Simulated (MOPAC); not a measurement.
SiSbH$_{3}$F: geometry relaxation (part 1 of 2)

The run: geometry relaxation of SiSbH$_{3}$F, multiplicity 2, SMILES [F][Sb][SiH3]. Method and program: PM6-DH+, unrestricted, dispersion DH+ (MOPAC 23.2.5).

The atoms were displaced at random from an optimised geometry.

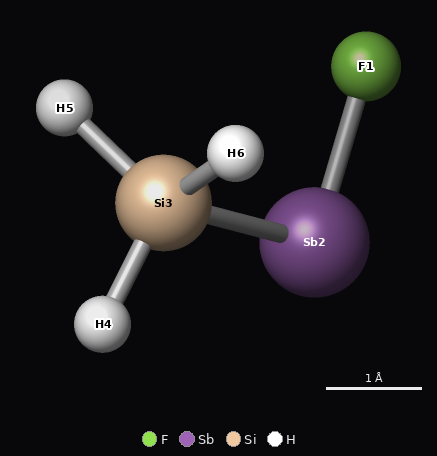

**Figure 1.** The structure as given in the input (ball-and-stick view, seen at a tilt; atoms are numbered from 1 in the order of the input). Sticks mark near contacts. Bond lengths as drawn: F–Sb 1.93 Å, H–Si 1.47 to 1.49 Å and Sb–Si 2.59 Å.

## Input file (calc.mop)
```
PM6-DH+ MULLIK GNORM=0.05 GRADIENTS DISP CYCLES=300 DOUBLET AUX(PRECISION=9) THREADS=1


F 1.309746 1 -1.798207 1 1.362049 1
Sb -0.287456 1 -1.953506 1 0.286841 1
Si -0.258144 1 0.560044 1 -0.334119 1
H -1.404421 1 0.825624 1 -1.215564 1
H 1.011065 1 0.895450 1 -1.046110 1
H -0.349643 1 1.399318 1 0.888009 1
```

Machine: 1 thread of AMD EPYC (Zen 3), 16 GiB of memory available, shared host.

Launched with:
```bash
mopac calc.mop
```

## What the program printed
```
MOPAC v23.2.5
PM6-DH+ CALCULATION RESULTS

 *  PM6-DH+    - CORRECT DISPERSION AND HYDROGEN BOND TERMS USING PM6-DH+
 *  DOUBLET    - SPIN STATE DEFINED AS A DOUBLET
 *  THREADS=1  - MULTI-THREADING NOT USED
 *  CYCLES=    - DO A MAXIMUM OF 300 STEPS
 *  GNORM      - EXIT WHEN GRADIENT NORM DROPS BELOW 0.050
 *  AUX        - OUTPUT AUXILIARY INFORMATION
 *  GRADIENTS  - ALL GRADIENTS TO BE PRINTED
 *  DISP       - PRINT DISPERSION AND HYDROGEN BOND ENERGIES
 *  MULLIK     - THE MULLIKEN ANALYSIS TO BE PERFORMED
PM6-DH+ MULLIK GNORM=0.05 GRADIENTS DISP CYCLES=300 DOUBLET AUX(PRECISION=9) THREADS=1

   ATOM   CHEMICAL          X               Y               Z
  NUMBER   SYMBOL      (ANGSTROMS)     (ANGSTROMS)     (ANGSTROMS)

     1       F          1.30974600  *  -1.79820700  *   1.36204900  *
     2      Sb         -0.28745600  *  -1.95350600  *   0.28684100  *
     3      Si         -0.25814400  *   0.56004400  *  -0.33411900  *
     4       H         -1.40442100  *   0.82562400  *  -1.21556400  *
     5       H          1.01106500  *   0.89545000  *  -1.04611000  *
     6       H         -0.34964300  *   1.39931800  *   0.88800900  *

          CARTESIAN COORDINATES

    NO.       ATOM           X           Y           Z

     1         F          1.3097     -1.7982      1.3620
     2        Sb         -0.2875     -1.9535      0.2868
     3        Si         -0.2581      0.5600     -0.3341
     4         H         -1.4044      0.8256     -1.2156
     5         H          1.0111      0.8954     -1.0461
     6         H         -0.3496      1.3993      0.8880

 "Third-Generation Hydrogen-Bonding Corrections for Semiempirical QM Methods and Force Fields"

           Empirical Formula: H3 F Sb Si  =     6 atoms

      MOLECULAR POINT GROUP   :   Cs

 DOUBLET STATE CALCULATION

          UHF CALCULATION, NO. OF ALPHA ELECTRONS =   10
                           NO. OF BETA  ELECTRONS =    9

          Geometry optimization using EF

          *********************************************
          *                                           *
          *                 WARNING                   *
          *                                           *
          *********************************************

          Dispersion parameters missing for Antimony
          Dispersion parameters missing for Silicon

          *********************************************
          *                                           *
          *              END OF WARNING               *
          *                                           *
          *********************************************

          DIAGONAL MATRIX USED AS START HESSIAN
```

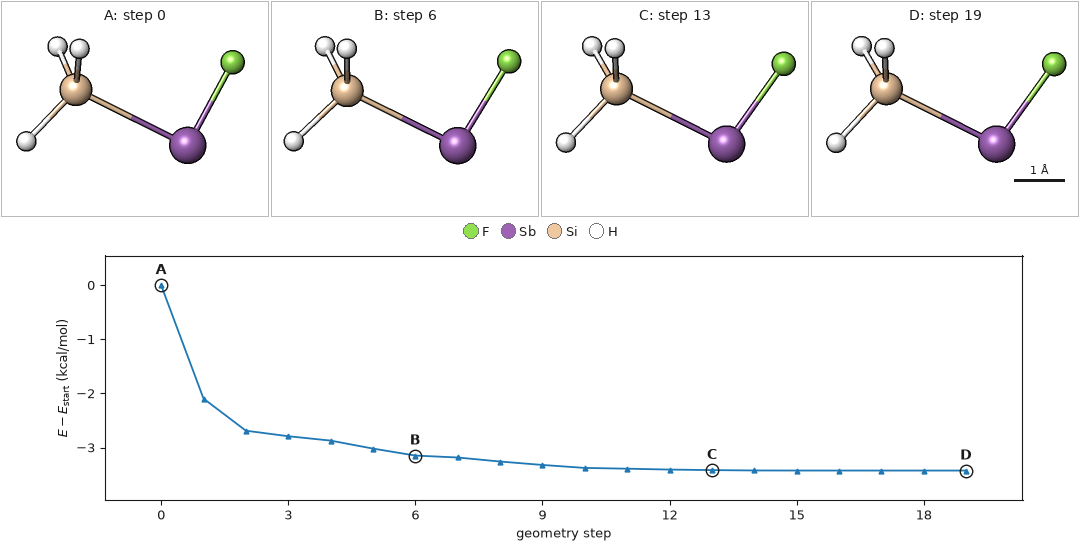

**Figure 2.** Frames of the relaxation (ball-and-stick view, seen at a tilt) above the curves, on which the letters mark them (steps are counted from 0).

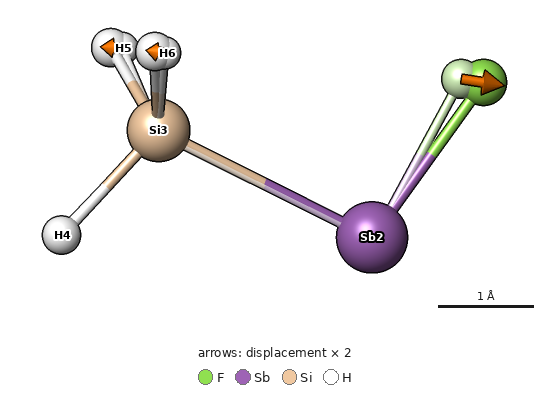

**Figure 3.** Start (faint) and end (solid) with the displacements as orange arrows, magnified 2 times (ball-and-stick view, seen at a tilt). The two geometries are laid on each other by the best rigid fit. After 19 geometry steps the energy has fallen by 3.43 kcal/mol. Largest force component: 1.6 eV/Å at the start, 0.0011 eV/Å at the end. F1 moves most after the best rigid fit: 0.24 Å. By element the largest moves are F 0.24 Å, H 0.12 Å, Sb 0.04 Å, Si 0.02 Å. Distances before and after: F1–Sb2 1.932 → 2.017 Å, Si3–H4 1.470 → 1.514 Å, Sb2–Si3 2.589 → 2.555 Å, Si3–H5 1.493 → 1.509 Å. Among the angles that change: F1–Sb2–Si3 92.6° → 99.8°, Sb2–Si3–H5 110.0° → 114.5°, Sb2–Si3–H6 110.5° → 114.6°. (Atoms are counted from 1 in the order of the input.)

```
 CYCLE:     1 TIME:   0.016 TIME LEFT:  2.00D  GRAD.:    72.203 HEAT: -64.06189
 CYCLE:     2 TIME:   0.000 TIME LEFT:  2.00D  GRAD.:    32.936 HEAT: -66.15687
 CYCLE:     3 TIME:   0.008 TIME LEFT:  2.00D  GRAD.:    11.787 HEAT: -66.75033
 CYCLE:     4 TIME:   0.000 TIME LEFT:  2.00D  GRAD.:     7.288 HEAT: -66.85275
 CYCLE:     5 TIME:   0.008 TIME LEFT:  2.00D  GRAD.:     7.238 HEAT: -66.93350
 CYCLE:     6 TIME:   0.000 TIME LEFT:  2.00D  GRAD.:     7.764 HEAT: -67.08105
 CYCLE:     7 TIME:   0.008 TIME LEFT:  2.00D  GRAD.:     5.848 HEAT: -67.20976
 CYCLE:     8 TIME:   0.000 TIME LEFT:  2.00D  GRAD.:     5.415 HEAT: -67.24567
 CYCLE:     9 TIME:   0.008 TIME LEFT:  2.00D  GRAD.:     6.155 HEAT: -67.32019
 CYCLE:    10 TIME:   0.008 TIME LEFT:  2.00D  GRAD.:     6.129 HEAT: -67.38345
 CYCLE:    11 TIME:   0.000 TIME LEFT:  2.00D  GRAD.:     3.200 HEAT: -67.43828
 CYCLE:    12 TIME:   0.008 TIME LEFT:  2.00D  GRAD.:     2.264 HEAT: -67.45245
 CYCLE:    13 TIME:   0.000 TIME LEFT:  2.00D  GRAD.:     2.548 HEAT: -67.46888
 CYCLE:    14 TIME:   0.008 TIME LEFT:  2.00D  GRAD.:     2.392 HEAT: -67.47863
 CYCLE:    15 TIME:   0.000 TIME LEFT:  2.00D  GRAD.:     0.743 HEAT: -67.48523
 CYCLE:    16 TIME:   0.008 TIME LEFT:  2.00D  GRAD.:     0.372 HEAT: -67.48649
 CYCLE:    17 TIME:   0.000 TIME LEFT:  2.00D  GRAD.:     0.243 HEAT: -67.48669
 CYCLE:    18 TIME:   0.008 TIME LEFT:  2.00D  GRAD.:     0.178 HEAT: -67.48683
 CYCLE:    19 TIME:   0.000 TIME LEFT:  2.00D  GRAD.:     0.112 HEAT: -67.48690
 CYCLE:    20 TIME:   0.008 TIME LEFT:  2.00D  GRAD.:     0.049 HEAT: -67.48692

     GRADIENT =  0.04854 IS LESS THAN CUTOFF =  0.05000

 -------------------------------------------------------------------------------
 PM6-DH+ MULLIK GNORM=0.05 GRADIENTS DISP CYCLES=300 DOUBLET AUX(PRECISION=9) THREADS=1

     GEOMETRY OPTIMISED USING EIGENVECTOR FOLLOWING (EF).
     SCF FIELD WAS ACHIEVED

                              PM6-DH+ CALCULATION

          FINAL HEAT OF FORMATION =        -67.48692 KCAL/MOL =    -282.36527 KJ/MOL

          TOTAL ENERGY            =     -16414.68891 KCAL/MOL = ELECTRONIC ENERGY + CORE-CORE REPULSION
          ENERGY OF ATOMS         =      16347.24192 KCAL/MOL
                              SUM =        -67.44699 KCAL/MOL
          DISPERSION ENERGY       =         -0.03993 KCAL/MOL
                              SUM =        -67.48692 KCAL/MOL = FINAL HEAT OF FORMATION

          TOTAL ENERGY            =       -711.80828 EV
          ELECTRONIC ENERGY       =      -1342.07686 EV
          CORE-CORE REPULSION     =        630.26858 EV
          COSMO AREA              =        129.01 SQUARE ANGSTROMS
          COSMO VOLUME            =        123.64 CUBIC ANGSTROMS

          GRADIENT NORM           =          0.04854          =       0.01981 PER ATOM
          IONIZATION POTENTIAL    =          9.713523 EV
          ALPHA SOMO LUMO (EV)    =         -9.714 -0.404
          BETA  SOMO LUMO (EV)    =         -9.829 -1.100
          NO. OF ALPHA ELECTRONS  =         10
          NO. OF BETA  ELECTRONS  =          9
          MOLECULAR WEIGHT        =        171.8576         POINT GROUP:  Cs

          MOLECULAR DIMENSIONS (Angstroms)

            Atom       Atom       Distance
            H     4    F     1     4.79302
           Sb     2    H     6     2.98899
            H     5   Sb     2     2.21490

          SCF CALCULATIONS        =         21

          WALL-CLOCK TIME         =      0.109 SECONDS
          COMPUTATION TIME        =      0.082 SECONDS

       FINAL  POINT  AND  DERIVATIVES

   PARAMETER     ATOM    TYPE            VALUE        GRADIENT
      1          1  F    CARTESIAN X     1.364670      0.003563  KCAL/ANGSTROM
      2          1  F    CARTESIAN Y    -1.960089     -0.003467  KCAL/ANGSTROM
      3          1  F    CARTESIAN Z     1.451981      0.010845  KCAL/ANGSTROM
      4          2 Sb    CARTESIAN X    -0.276102      0.004962  KCAL/ANGSTROM
      5          2 Sb    CARTESIAN Y    -1.909790     -0.005560  KCAL/ANGSTROM
      6          2 Sb    CARTESIAN Z     0.280249     -0.014973  KCAL/ANGSTROM
      7          3 Si    CARTESIAN X    -0.281065     -0.012926  KCAL/ANGSTROM
      8          3 Si    CARTESIAN Y     0.565125      0.026265  KCAL/ANGSTROM
      9          3 Si    CARTESIAN Z    -0.355320     -0.003934  KCAL/ANGSTROM
     10          4  H    CARTESIAN X    -1.487169     -0.018530  KCAL/ANGSTROM
     11          4  H    CARTESIAN Y     0.794447      0.001046  KCAL/ANGSTROM
     12          4  H    CARTESIAN Z    -1.241087     -0.000865  KCAL/ANGSTROM
     13          5  H    CARTESIAN X     0.922560      0.021300  KCAL/ANGSTROM
     14          5  H    CARTESIAN Y     1.009184     -0.013508  KCAL/ANGSTROM
     15          5  H    CARTESIAN Z    -1.149289      0.007165  KCAL/ANGSTROM
     16          6  H    CARTESIAN X    -0.420638      0.001630  KCAL/ANGSTROM
     17          6  H    CARTESIAN Y     1.512300     -0.004777  KCAL/ANGSTROM
     18          6  H    CARTESIAN Z     0.810625      0.001762  KCAL/ANGSTROM

   ATOM   CHEMICAL          X               Y               Z
  NUMBER   SYMBOL      (ANGSTROMS)     (ANGSTROMS)     (ANGSTROMS)

     1       F          1.36467044  *  -1.96008911  *   1.45198070  *
     2      Sb         -0.27610246  *  -1.90979006  *   0.28024948  *
     3      Si         -0.28106519  *   0.56512458  *  -0.35532024  *
     4       H         -1.48716911  *   0.79444724  *  -1.24108653  *
     5       H          0.92256044  *   1.00918387  *  -1.14928872  *
     6       H         -0.42063809  *   1.51229985  *   0.81062459  *

                             CARTESIAN COORDINATES

   1    F        1.364670436    -1.960089111     1.451980704
   2   Sb       -0.276102463    -1.909790062     0.280249485
   3   Si       -0.281065192     0.565124577    -0.355320240
   4    H       -1.487169109     0.794447236    -1.241086534
   5    H        0.922560436     1.009183868    -1.149288719
   6    H       -0.420638092     1.512299853     0.810624592

           Empirical Formula: H3 F Sb Si  =     6 atoms

      MOLECULAR POINT GROUP   :   Cs

          ALPHA EIGENVALUES
 -37.67702 -20.11533 -15.22938 -14.65927 -14.55426 -12.80758 -12.42985 -11.89498
  -9.90321  -9.71352  -0.40398  -0.10843   0.13964   1.02309   1.26892   1.38868
   1.58294   2.88110   4.00407   4.07374  99.44693  99.91463 100.32284 102.58156
 102.67380

           BETA EIGENVALUES
 -37.61234 -20.09467 -14.96104 -14.60767 -14.45917 -12.64466 -12.17303 -11.76405
  -9.82938  -1.10049  -0.36122  -0.02206   0.77837   1.02903   1.30623   1.48193
   1.57971   2.94275   4.02459   4.11691 102.78576 102.89120 104.96478 105.01790
 105.84359

              NET ATOMIC CHARGES AND DIPOLE CONTRIBUTIONS
```
